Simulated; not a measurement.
# CCH3 on Ag(111), ontop start, 2x2 cell: work function, bands and core levels, part 4 of 4

Wanted: core-level shifts and unfolded surface bands for CCH3 on Ag(111), ontop start, 2x2 cell. Spin–orbit coupling is left out of the bands throughout.

DFT, PBE, plane-wave PAW, scalar-relativistic; PAW set soft_1.

So far, work function, upper face (eV): step 2 (the clean face) 4.49; step 3 (relaxation) 3.80; step 4 (layer-resolved bands, DOS and potential) 3.80; step 5 (before relaxation) 3.14.

**6. Z+1 stand-in on atom 6**

System of this step: CdAg15H3C2. The cell holds 21 atoms: 3 H, 2 C, 1 Cd and 15 Ag. Cell: a = 5.869 Å, b = 5.869 Å, c = 26.018 Å, α = 90.0°, β = 90.0°, γ = 60.0°. It derives from Ag. Regions: ad, 5 atoms (3 H and 2 C); L1, 4 atoms (1 Cd and 3 Ag); L2, 4 atoms (4 Ag); L3, 4 atoms (4 Ag); rest, 4 atoms (4 Ag). Vacuum lies along c.

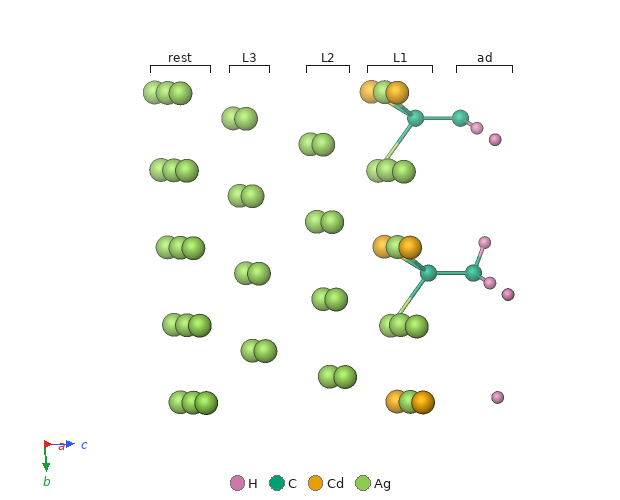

The cell of this step (hydrogen pink, carbon teal, cadmium orange, silver green). Bonds to atoms that aren't drawn are left out. 1×2×1 cells are drawn. Some periodic images of atoms are drawn too.

An atom with a screened core hole acts much like the next element, so total energies with that element on different sites give core-level shifts.

The input, input.yaml:

```yaml
crystal:
  lattice:
    - [5.8689862838, 0.0, 0.0]
    - [2.9344931419, 5.0826912163, 0.0]
    - [0.0, 0.0, 26.0180108514]
  atoms:
    - { symbol: H, position: [0.3001544631, 0.2304210476, 0.686628412] }
    - { symbol: H, position: [0.9687766778, 0.3007616594, 0.6866049788] }
    - { symbol: H, position: [0.2298665353, 0.9693755068, 0.6866305214] }
    - { symbol: C, position: [0.1663299173, 0.1668062215, 0.6709798864] }
    - { symbol: C, position: [0.1665109388, 0.1666968361, 0.6135342092] }
    - { symbol: Cd, position: [-0.00415265, -0.00309185, 0.565612092] }
    - { symbol: Ag, position: [0.5070902204, -0.0041005965, 0.5656303143] }
    - { symbol: Ag, position: [-0.0031508713, 0.5070463473, 0.5656227803] }
    - { symbol: Ag, position: [0.499943866, 0.500013844, 0.561736382] }
    - { symbol: Ag, position: [0.8336690556, 0.3332719803, 0.4708510402] }
    - { symbol: Ag, position: [0.3330431559, 0.3332378593, 0.4708511478] }
    - { symbol: Ag, position: [0.8332507585, 0.8334286685, 0.4740734904] }
    - { symbol: Ag, position: [0.3330799379, 0.8337670385, 0.4708770819] }
    - { symbol: Ag, position: [0.166666667, 0.166666667, 0.380352044] }
    - { symbol: Ag, position: [0.666666667, 0.166666667, 0.380352044] }
    - { symbol: Ag, position: [0.166666667, 0.666666667, 0.380352044] }
    - { symbol: Ag, position: [0.666666667, 0.666666667, 0.380352044] }
    - { symbol: Ag, position: [0.0, 0.0, 0.288261852] }
    - { symbol: Ag, position: [0.5, 0.0, 0.288261852] }
    - { symbol: Ag, position: [0.0, 0.5, 0.288261852] }
    - { symbol: Ag, position: [0.5, 0.5, 0.288261852] }
kpoints:
  mp_grid: { grid: [6, 6, 1] }
scf:
  occupations: { method: fermi_dirac, width: 0.05 }
  n_extra_bands: 18
hamiltonian:
  xc: pbe
  pseudopotentials: { kind: paw, paw: { folder: soft_1 } }
output:
  forces: true
  write_potential: true
  volumetric_format: []
efield:
  axis: 3
  dipole_correction: true
```

Started as:

```
$ dft run input.yaml --threads 8 --pin off --max-ram 40960MiB --backend cuda --events-out ev --progress --plain --runs-dir out
```

Numbers of over 12 decimals in the logs are rounded to 6 here.

The log of the run:

```text
[...]
Crystal: 21 atoms, lattice volume = 776.124 Å³
Basis set: ecut = 420 eV, 15123 PW (Γ), exchange–correlation on 80×80×360 points (8 copies of the dense FFT grid, shifted against one another)
Bands: 176, of which v1, the nominal top of the filled ones, is band 158 counted from 1 (157 counted from 0)
Symmetry: 1 space group operations
[...]
k-points: 20 of 36 (time reversal used)
[...]
SCF iter   1: F=—  HF=-122667.523230 eV  |F-HF|=—  |Δ(HF+E_count)|=         —  Δρ=5.57e-2  dr2=4.62e1  ethr=3.10e-3  p=0.000 e·Å  D=1.30e-6 V/Å  ΔV_dip=-0.00 eV  dr2_dipole=5.41e0  V_vac-E_F(+/−)=4.83/4.83 eV  ⟨swp⟩=6.3  Hψ=13557  notcnv=0  defer=65
[...]
SCF iter   5: F=—  HF=-122658.670693 eV  |F-HF|=—  |Δ(HF+E_count)|=   1.30e-2  Δρ=8.58e-4  dr2=5.41e-3  ethr=2.21e-5  p=0.114 e·Å  D=2.67e-2 V/Å  ΔV_dip=-0.69 eV  dr2_dipole=8.18e-5  V_vac-E_F(+/−)=3.72/4.42 eV  ⟨swp⟩=2.0  Hψ=6199  notcnv=0  defer=177
[...]
SCF 1 converged in 11 iterations: F = -122658.680646 eV  dr2 = 2.55e-8
[...]
SCF converged after 11 iterations
[...]
```

Wall time 3.9 s (1 × NVIDIA GB200 with 8 threads of Arm Neoverse V2, shared host); peak memory 1.6 GiB; 10 s of CPU time.

Numbers from this step:

* free energy: -122658.6806 eV
* energy at zero smearing: -122658.6518 eV
* smearing term TS: 0.05771 eV
* Fermi energy: 3.802 eV

**7. Z+1 stand-in on atom 8**

System of this step: CdAg15H3C2. The cell holds 21 atoms: 3 H, 2 C, 15 Ag and 1 Cd. Cell: a = 5.869 Å, b = 5.869 Å, c = 26.018 Å, α = 90.0°, β = 90.0°, γ = 60.0°. It derives from Ag. Regions: ad, 5 atoms (3 H and 2 C); L1, 4 atoms (3 Ag and 1 Cd); L2, 4 atoms (4 Ag); L3, 4 atoms (4 Ag); rest, 4 atoms (4 Ag). Vacuum lies along c.

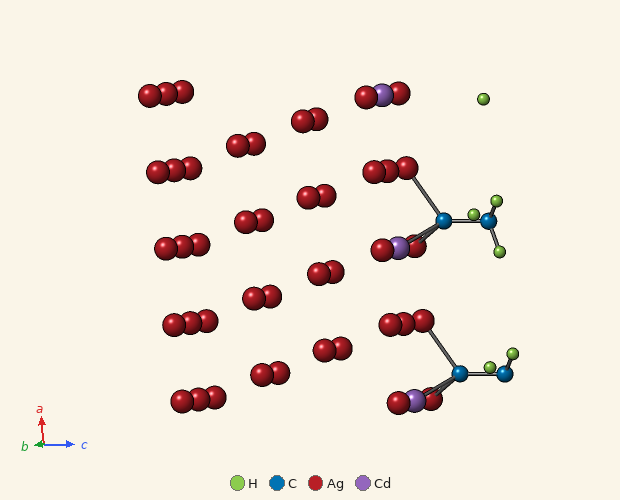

The cell of this step (hydrogen green, carbon blue, silver red, cadmium purple). Bonds to atoms that aren't drawn are left out. 2×1×1 cells are drawn. Some periodic images of atoms are drawn too.

The same swap on atom 8.

Edit input.yaml of step 6 so:

```diff
@@ -11,5 +11,5 @@
     - { symbol: C, position: [0.1665109388, 0.1666968361, 0.6135342092] }
-    - { symbol: Cd, position: [-0.00415265, -0.00309185, 0.565612092] }
+    - { symbol: Ag, position: [-0.00415265, -0.00309185, 0.565612092] }
     - { symbol: Ag, position: [0.5070902204, -0.0041005965, 0.5656303143] }
-    - { symbol: Ag, position: [-0.0031508713, 0.5070463473, 0.5656227803] }
+    - { symbol: Cd, position: [-0.0031508713, 0.5070463473, 0.5656227803] }
     - { symbol: Ag, position: [0.499943866, 0.500013844, 0.561736382] }
```

The log of the run:

```text
[...]
Crystal: 21 atoms, lattice volume = 776.124 Å³
Basis set: ecut = 420 eV, 15123 PW (Γ), exchange–correlation on 80×80×360 points (8 copies of the dense FFT grid, shifted against one another)
Bands: 176, of which v1, the nominal top of the filled ones, is band 158 counted from 1 (157 counted from 0)
Symmetry: 1 space group operations
[...]
k-points: 20 of 36 (time reversal used)
[...]
SCF iter   1: F=—  HF=-122667.523157 eV  |F-HF|=—  |Δ(HF+E_count)|=         —  Δρ=5.57e-2  dr2=4.62e1  ethr=3.10e-3  p=0.000 e·Å  D=1.30e-6 V/Å  ΔV_dip=-0.00 eV  dr2_dipole=5.41e0  V_vac-E_F(+/−)=4.83/4.83 eV  ⟨swp⟩=6.3  Hψ=13606  notcnv=0  defer=61
[...]
SCF iter   5: F=—  HF=-122658.669636 eV  |F-HF|=—  |Δ(HF+E_count)|=   1.32e-2  Δρ=8.58e-4  dr2=5.41e-3  ethr=2.22e-5  p=0.114 e·Å  D=2.67e-2 V/Å  ΔV_dip=-0.69 eV  dr2_dipole=8.15e-5  V_vac-E_F(+/−)=3.72/4.42 eV  ⟨swp⟩=2.0  Hψ=6199  notcnv=0  defer=177
[...]
SCF 1 converged in 11 iterations: F = -122658.680282 eV  dr2 = 2.55e-8
[...]
SCF converged after 11 iterations
[...]
```

Wall time 4.3 s (1 × NVIDIA GB200 with 8 threads); peak memory 1.6 GiB.

This step gave:

```
free energy             : -122658.6803 eV
energy at zero smearing : -122658.6514 eV
```

**8. Z+1 stand-in on atom 14**

System of this step: CdAg15H3C2. The cell holds 21 atoms: 3 H, 2 C, 15 Ag and 1 Cd. Cell: a = 5.869 Å, b = 5.869 Å, c = 26.018 Å, α = 90.0°, β = 90.0°, γ = 60.0°. It derives from Ag. Regions: ad, 5 atoms (3 H and 2 C); L1, 4 atoms (4 Ag); L2, 4 atoms (4 Ag); L3, 4 atoms (1 Cd and 3 Ag); rest, 4 atoms (4 Ag). Vacuum lies along c.

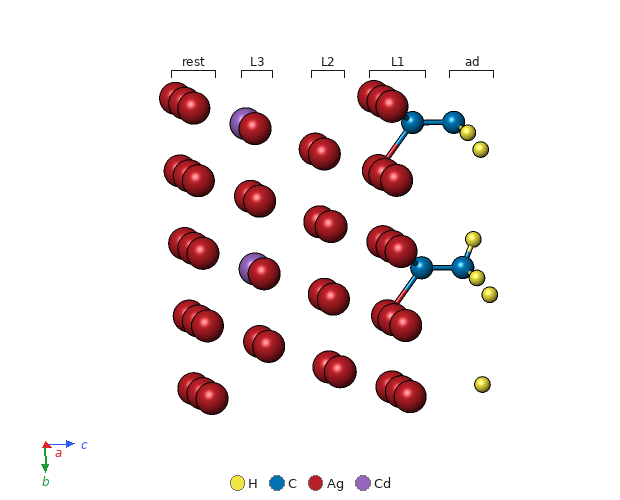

The cell of this step (hydrogen yellow, carbon blue, silver red, cadmium purple). Bonds to atoms that aren't drawn are left out. 1×2×1 cells are drawn. Some periodic images of atoms are drawn too.

The same swap on atom 14.

Edit input.yaml of step 7 so:

```diff
@@ -13,3 +13,3 @@
     - { symbol: Ag, position: [0.5070902204, -0.0041005965, 0.5656303143] }
-    - { symbol: Cd, position: [-0.0031508713, 0.5070463473, 0.5656227803] }
+    - { symbol: Ag, position: [-0.0031508713, 0.5070463473, 0.5656227803] }
     - { symbol: Ag, position: [0.499943866, 0.500013844, 0.561736382] }
@@ -19,3 +19,3 @@
     - { symbol: Ag, position: [0.3330799379, 0.8337670385, 0.4708770819] }
-    - { symbol: Ag, position: [0.166666667, 0.166666667, 0.380352044] }
+    - { symbol: Cd, position: [0.166666667, 0.166666667, 0.380352044] }
     - { symbol: Ag, position: [0.666666667, 0.166666667, 0.380352044] }
```

The log of the run:

```text
[...]
Crystal: 21 atoms, lattice volume = 776.124 Å³
Basis set: ecut = 420 eV, 15123 PW (Γ), exchange–correlation on 80×80×360 points (8 copies of the dense FFT grid, shifted against one another)
Bands: 176, of which v1, the nominal top of the filled ones, is band 158 counted from 1 (157 counted from 0)
Symmetry: 1 space group operations
[...]
k-points: 20 of 36 (time reversal used)
[...]
SCF iter   1: F=—  HF=-122667.389909 eV  |F-HF|=—  |Δ(HF+E_count)|=         —  Δρ=5.56e-2  dr2=4.88e1  ethr=3.10e-3  p=0.000 e·Å  D=1.30e-6 V/Å  ΔV_dip=-0.00 eV  dr2_dipole=7.04e0  V_vac-E_F(+/−)=4.87/4.87 eV  ⟨swp⟩=6.3  Hψ=13674  notcnv=0  defer=68
[...]
SCF iter   5: F=—  HF=-122658.673046 eV  |F-HF|=—  |Δ(HF+E_count)|=   8.59e-3  Δρ=1.26e-3  dr2=1.60e-2  ethr=3.24e-5  p=0.128 e·Å  D=2.99e-2 V/Å  ΔV_dip=-0.78 eV  dr2_dipole=1.16e-3  V_vac-E_F(+/−)=3.71/4.49 eV  ⟨swp⟩=2.0  Hψ=5980  notcnv=0  defer=170
[...]
SCF 1 converged in 11 iterations: F = -122658.674660 eV  dr2 = 2.78e-8
[...]
SCF converged after 11 iterations
[...]
```

The job ended after 5 s (1 × NVIDIA GB200 with 8 threads; peak memory 1.6 GiB; 11 s of CPU time).

This step gave:

| Item | Value |
| --- | --- |
| free energy | -122658.6747 eV |
| energy at zero smearing | -122658.6555 eV |
| smearing term TS | 0.03835 eV |
| Fermi energy | 3.759 eV |

**9. Shifts from the Z+1 runs**

An atom with a screened core hole acts like the next element, so the difference of two such total energies is the shift between the two sites; positive is more bound. Shifts count from the last listed atom of each element.

```
atom   region  replaced by  shell meant  free energy (eV)  shift (eV)
 Ag6  layer 1           Cd           3d       -122658.681       -0.01
 Ag8  layer 1           Cd           3d       -122658.680       -0.01
Ag14  layer 3           Cd           3d       -122658.675       +0.00
```

The stand-in's nearest image is 5.9 Å away. The method gives no absolute levels and the same shift for every shell of an atom. Sites with equal energies can be equivalent by symmetry.

**10. Summary of results**

| Property | Result |
| --- | --- |
| work function | 3.80 eV (other face 4.49 eV) |
| change from the clean face | -0.68 eV |
| Ag 4d centre of the filled part above −10 eV, from the plotted curve, layer 3 | -4.23 eV |
| Ag 4d centre of the filled part above −10 eV, from the plotted curve, layer 1 | -4.22 eV |
| Ag core shifts among the listed atoms, from the last listed one | -0.01 to +0.00 eV |

**Reading.** The Fermi level of CCH3 on Ag(111), ontop start, 2x2 cell lies 3.80 eV (other face 4.49 eV) below the vacuum, a change of -0.68 eV from the clean face. Only the strongest levels a point were stored, too few to count surface states. The group slid 1.7 Å sideways from its starting site. After relaxation C5 stands 1.27 Å above the top layer, bonded to 3 Ag atoms at 2.13 Å. The bare lower face differs from the lower face of the clean 1×1 slab by 0.00 eV, a measure of the error from mesh and slab. Core shifts by the Z+1 route: Ag -0.01 to +0.00 eV. At 21.2 eV the valence spectrum has its highest listed peaks within 10.8 eV at 0.3 eV (C 2p), 4.5 eV (Ag 4d) and 6.3 eV (C 2p). At 1486.7 eV the valence spectrum has its highest listed peak within 13 eV at 4.2 eV (Ag 4d). The shell named is the one with most of the intensity, cross sections included, not always the one with most states there. In the main run, from 1486.7 eV towards hard X-rays the Ag 5s share grows by 16 points, as its cross section falls more slowly with photon energy than those of the shells it gains on. With the starting positions, the work function moves from 3.80 to 3.14 eV. Spin–orbit coupling is left out, which matters for the heavy atoms here. The slab's own atoms span 7.2 Å, so bulk bands appear as a few quantum-well levels, and states of the two faces can mix.

[Logs are printed without paths, hosts, clocks, repeated set-up lines and the standing remarks that a program may print on its own settings, such as how far it seeks lower states.]

[Hosts, paths, dates, database ids (printed as entryN), source tags and the programs' standing remarks are cut or masked in the printed files.]

[Maps of the electrostatic potential energy from the program leave out the sawtooth potential of an applied field or a dipole correction, so their vacuum need not be flat; work functions include it.]
